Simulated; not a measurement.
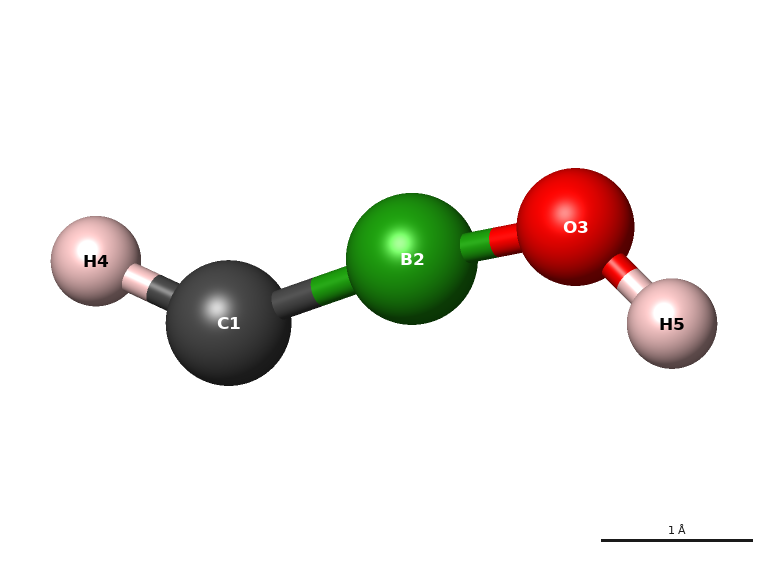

The species has charge +1 and is a spin singlet. Computed geometry: PBE0-D4/def2-TZVP optimisation. No frequency run is at hand to confirm it as a minimum.

What are the angles B2–C1–H4, C1–B2–O3, B2–O3–H5?

| angle | degrees |
| --- | --- |
| B2–C1–H4 | 140.7 |
| C1–B2–O3 | 172.7 |
| B2–O3–H5 | 129.0 |

Cost: the PBE0-D4/def2-TZVP run behind this (5 atoms in its input) took 16 s of wall time on 2 threads of Arm Neoverse V2. The host was shared, and the program was a development build.
